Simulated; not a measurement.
# A look at 85GeO₂–15Al₂O₃ (mol %) glass

An 85GeO₂–15Al₂O₃ (mol %) glass at 3.77 g/cm³. 86 atoms were held at 4000 K as a melt, then quenched to 300 K at 25 K/ps, with the pair potential of Pedone and co-workers (2006). After that the atoms were relaxed with LDA in the fixed cell. At this density LDA finds a pressure of −3.5 GPa: the cell would rather shrink. The frame is the periodic cell; solids at its faces reach over the edge.

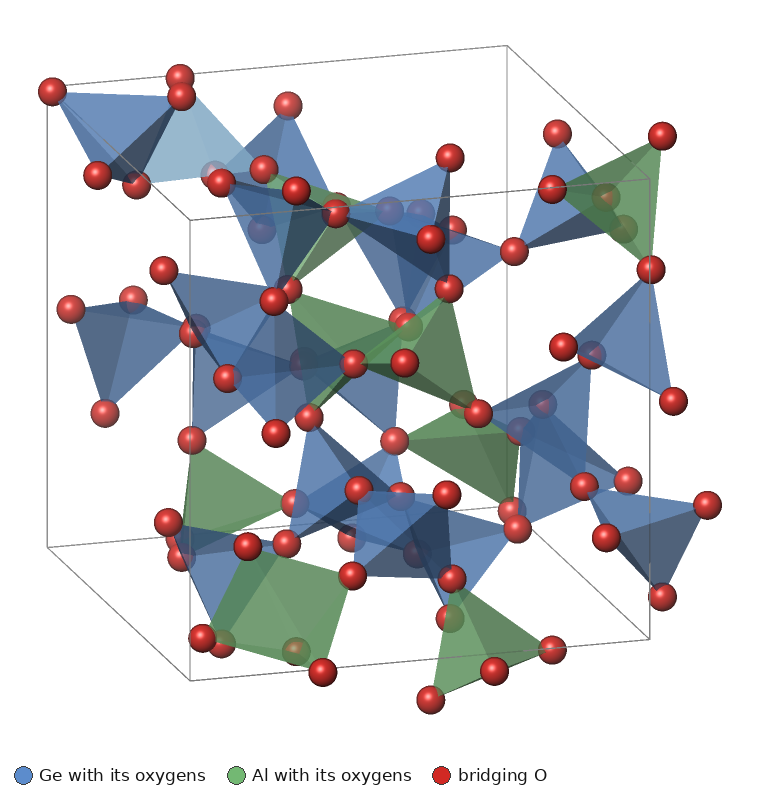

Each solid has a Ge or Al atom inside and that atom's oxygens at its corners. All 56 oxygens bridge: they belong to two or more such atoms. Of the 73 pairs of neighbouring polyhedra, 72 share a corner and 1 an edge.

Values given without a source come from calculations.

Run time: 2.1 min on 4 threads of Arm Neoverse V2, shared host (relaxation of atoms, LDA, Al4Ge11O28, 86 atoms, k-mesh 1×1×1, cutoff 420 eV).
